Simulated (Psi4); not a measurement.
# P2H4 (diphosphine) at B3LYP/6-31G(d) (spherical functions)

Aim: the vertical ionisation energy of P2H4 (diphosphine) at B3LYP/6-31G* (spherical functions), from 2 runs. 

The results are computed with Psi4 1.11.

2 further runs of the same task are left out: 2 set aside as unsound or not needed.

### Step 1. The molecule

The species is P2H4 (6 atoms), meant as a singlet with charge 0. As SMILES, `PP`. The coordinates come from a PBE0-D4/def2-TZVP relaxation. This is one conformer, not always the lowest.

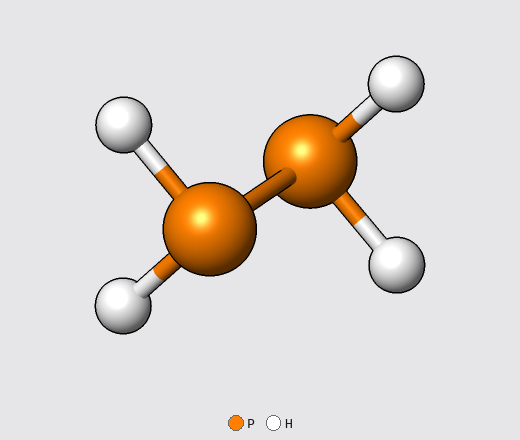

The structure, seen from a chosen angle (phosphorus orange, hydrogen white).

### Step 2. A single-point energy at B3LYP/6-31G(d) (spherical functions)

input.dat

```
memory 1.6 GB

molecule molecule1 {
  P
  P 1 2.227162
  H 1 1.422006 2 93.57565
  H 1 1.422008 3 91.9723 2 -93.7511
  H 2 1.421958 1 93.61866 3 179.63744
  H 2 1.421962 5 91.97716 1 93.70862
  symmetry c1
  no_reorient
  no_com
}

set {
  basis                6-31G*
  puream               true
  e_convergence        1e-09
  d_convergence        1e-08
  scf_type             pk
  dft_radial_points    99
  dft_spherical_points 590
}

energy_value, wavefunction = energy('b3lyp', return_wfn=True)
print_variables()
```

On the command line:

```
psi4 -i input.dat -o output.dat -n 1
```

output.dat:

```text
[...]
  Running in c1 symmetry.
[...]
  Nuclear repulsion =   88.619057487610107
[...]
  Multiplicity = 1
[...]
  Nalpha       = 17
  Nbeta        = 17
[...]
    Number of basis functions: 44
[...]
   @RKS iter   1:  -685.03530561108778   -2.59755e-01   5.91293e-03 DIIS/ADIIS
[...]
   @RKS iter   9:  -685.08951943518116   -2.72848e-12   3.93798e-09 DIIS
[...]
    Orbital Energies [Eh]
    ---------------------
    Doubly Occupied:
       1A    -77.067299     2A    -77.067274     3A     -6.556362
       4A     -6.556355     5A     -4.717285     6A     -4.717233
       7A     -4.717224     8A     -4.717077     9A     -4.713222
      10A     -4.713151    11A     -0.691226    12A     -0.591976
      13A     -0.417046    14A     -0.370627    15A     -0.346537
      16A     -0.327269    17A     -0.242382
[...]
  @RKS Final Energy:  -685.08951943518116
   => Energetics <=
    Nuclear Repulsion Energy =             88.6190574876101067
    One-Electron Energy =               -1122.8226363146486619
    Two-Electron Energy =                 387.7923041308183656
    DFT Exchange-Correlation Energy =     -38.6782447389607285
    Empirical Dispersion Energy =           0.0000000000000000
    VV10 Nonlocal Energy =                  0.0000000000000000
    Total Energy =                       -685.0895194351810460
[...]
 Multipole Moments:
 ------------------------------------------------------------------------------------
     Multipole            Electronic (a.u.)      Nuclear  (a.u.)        Total (a.u.)
 ------------------------------------------------------------------------------------
 L = 1.  Multiply by 2.5417464519 to convert [e a0] to [Debye]
 Dipole X            :          0.0066185           -0.0078328           -0.0012143
 Dipole Y            :         -0.0071888            0.0083885            0.0011997
 Dipole Z            :          0.0000508           -0.0000353            0.0000156
 Magnitude           :                                                    0.0017070
[...]
```

Wall time 7.8 s (1 thread of Intel Xeon Platinum 8223CL at 3.00GHz (Skylake/Cascade Lake), shared host); peak memory 0.61 GiB.

### Step 3. The doublet cation: energy and forces at UB3LYP/6-31G(d) (spherical functions)

h4p2.xyz

```xyz
6
H4P2
P      0.365100    -1.048800    -0.082300
P     -0.365200     1.049100     0.078100
H     -0.497000    -1.521600     0.945000
H     -0.572100    -1.392900    -1.094900
H      0.502800     1.524600    -0.942900
H      0.566400     1.389600     1.097000
```

calc.py

```python
import psi4

psi4.set_memory(1600000000)
psi4.set_num_threads(1)
psi4.set_output_file('h4p2.out', False)

with open('h4p2.xyz') as f:
    atoms = ''.join(f.readlines()[2:])
molecule = psi4.geometry('1 2\n' + atoms + 'symmetry c1')

psi4.set_options({
    'reference': 'uks',
    'puream': True,
    'e_convergence': 1e-09,
    'd_convergence': 1e-08,
    'scf_type': 'pk',
    'dft_radial_points': 99,
    'dft_spherical_points': 590,
    'maxiter': 100,
})

E, wfn = psi4.gradient("b3lyp/6-31G*", molecule=molecule, return_wfn=True)
psi4.oeprop(wfn, "QUADRUPOLE", "LOWDIN_CHARGES", "WIBERG_LOWDIN_INDICES")
print('gradient / Eh bohr^-1')
print(E.np.round(6))
print(f'energy = {wfn.energy():.10f} Eh')
for k, v in sorted(psi4.core.scalar_variables().items()):
    print(f'{k:45s} {v:18.10f}')
```

On the command line:

```
python calc.py
```

h4p2.out:

```text
[...]
  Running in c1 symmetry.
[...]
  Nuclear repulsion =   88.619053933149516
[...]
  Multiplicity = 2
[...]
  Nalpha       = 17
  Nbeta        = 16
[...]
    Number of basis functions: 44
[...]
   @UKS iter   1:  -684.74507248514533    3.04783e-02   2.99254e-03 DIIS/ADIIS
[...]
   @UKS iter  12:  -684.75740804564953    2.27374e-13   7.67126e-09 DIIS
[...]
   @S^2 Observed:                7.589551066E-01
[...]
    Orbital Energies [Eh]
    ---------------------
    Alpha Occupied:
       1A    -77.341854     2A    -77.341830     3A     -6.829205
       4A     -6.829199     5A     -4.993254     6A     -4.993023
       7A     -4.987974     8A     -4.987969     9A     -4.987148
      10A     -4.987093    11A     -0.945358    12A     -0.844647
      13A     -0.654531    14A     -0.606971    15A     -0.591748
      16A     -0.591388    17A     -0.518860
    Alpha Virtual:
      18A     -0.253829    19A     -0.208656    20A     -0.197270
      21A     -0.172375    22A     -0.107593    23A      0.026257
      24A      0.055009    25A      0.066082    26A      0.093540
[...]
  @UKS Final Energy:  -684.75740804564953
   => Energetics <=
    Nuclear Repulsion Energy =             88.6190539331495160
    One-Electron Energy =               -1113.9664638420795200
    Two-Electron Energy =                 379.0195736587559736
    DFT Exchange-Correlation Energy =     -38.4295717954755034
    Empirical Dispersion Energy =           0.0000000000000000
    VV10 Nonlocal Energy =                  0.0000000000000000
    Total Energy =                       -684.7574080456496404
[...]
  -Total Gradient:
     Atom            X                  Y                   Z
    ------   -----------------  -----------------  -----------------
       1        0.041742984964    -0.010699364880    -0.002182237794
       2       -0.041720383027     0.010725741568     0.002035373156
       3       -0.010865904188     0.008425490851    -0.004166499051
       4       -0.010543140613     0.007802322583     0.006016104688
       5        0.010877128110    -0.008473172795     0.004247202309
       6        0.010509314027    -0.007781015534    -0.005949963370
[...]
 Multipole Moments:
 ------------------------------------------------------------------------------------
     Multipole            Electronic (a.u.)      Nuclear  (a.u.)        Total (a.u.)
 ------------------------------------------------------------------------------------
 L = 1.  Multiply by 2.5417464519 to convert [e a0] to [Debye]
 Dipole X            :         -0.0002466            0.0002725            0.0000258
 Dipole Y            :          0.0007792           -0.0008175           -0.0000383
 Dipole Z            :         -0.0102283            0.0114446            0.0012162
 Magnitude           :                                                    0.0012171
 L = 2.  Multiply by 1.3450342976 to convert [e a0^2] to [Debye ang]
 Quadrupole XX       :        -36.7647769           18.3836986          -18.3810784
 Quadrupole XY       :         29.5278114          -29.9397047           -0.4118934
[...]
```

On the terminal:

```text
gradient / Eh bohr^-1
[[ 0.041743 -0.010699 -0.002182]
 [-0.04172   0.010726  0.002035]
 [-0.010866  0.008425 -0.004166]
 [-0.010543  0.007802  0.006016]
 [ 0.010877 -0.008473  0.004247]
 [ 0.010509 -0.007781 -0.00595 ]]
energy = -684.7574080456 Eh
CURRENT ENERGY                                   -684.7574080456
CURRENT REFERENCE ENERGY                         -684.7574080456
DD SOLVATION ENERGY                                 0.0000000000
DFT FUNCTIONAL TOTAL ENERGY                      -684.7574080456
DFT TOTAL ENERGY                                 -684.7574080456
DFT VV10 ENERGY                                     0.0000000000
DFT XC ENERGY                                     -38.4295717955
GRID ELECTRONS ALPHA                               17.0000000079
GRID ELECTRONS BETA                                15.9999999667
GRID ELECTRONS TOTAL                               32.9999999745
NUCLEAR REPULSION ENERGY                           88.6190539331
ONE-ELECTRON ENERGY                             -1113.9664638421
PCM POLARIZATION ENERGY                             0.0000000000
PE ENERGY                                           0.0000000000
SCF ITERATION ENERGY                             -684.7574080456
SCF ITERATIONS                                     12.0000000000
SCF TOTAL ENERGY                                 -684.7574080456
TWO-ELECTRON ENERGY                               379.0195736588
XC GRID RADIAL POINTS                              99.0000000000
XC GRID SPHERICAL POINTS                          590.0000000000
XC GRID TOTAL POINTS                           333062.0000000000
```

Run time: 18 s. Hardware: 1 thread of Intel Xeon Platinum 8223CL at 3.00GHz (Skylake/Cascade Lake), shared host; peak memory 0.61 GiB.

### Step 4. What came out

At B3LYP/6-31G* (spherical functions):

| quantity | value |
| --- | --- |
| singlet P2H4: total energy | -685.08952 Eh |
| singlet P2H4: dipole moment | 0.00 D |
| singlet P2H4: HOMO energy | -6.60 eV |
| singlet P2H4: LUMO energy | -0.24 eV |
| singlet P2H4: HOMO–LUMO gap | 6.35 eV |
| doublet cation: total energy | -684.75741 Eh |
| doublet cation: HOMO energy (highest over α and β) | -14.12 eV |
| doublet cation: LUMO energy (lowest over α and β) | -11.46 eV |
| doublet cation: ⟨S²⟩ | 0.759 |
| doublet cation: largest force on an atom | 2.219 eV/Å |
| vertical ionisation energy (to the doublet cation) | 9.037 eV |

**Reading.** Removing an electron at fixed nuclei costs 9.04 eV (872 kJ/mol). The negative HOMO energy of the first species, 6.60 eV, lies 2.44 eV below that difference.
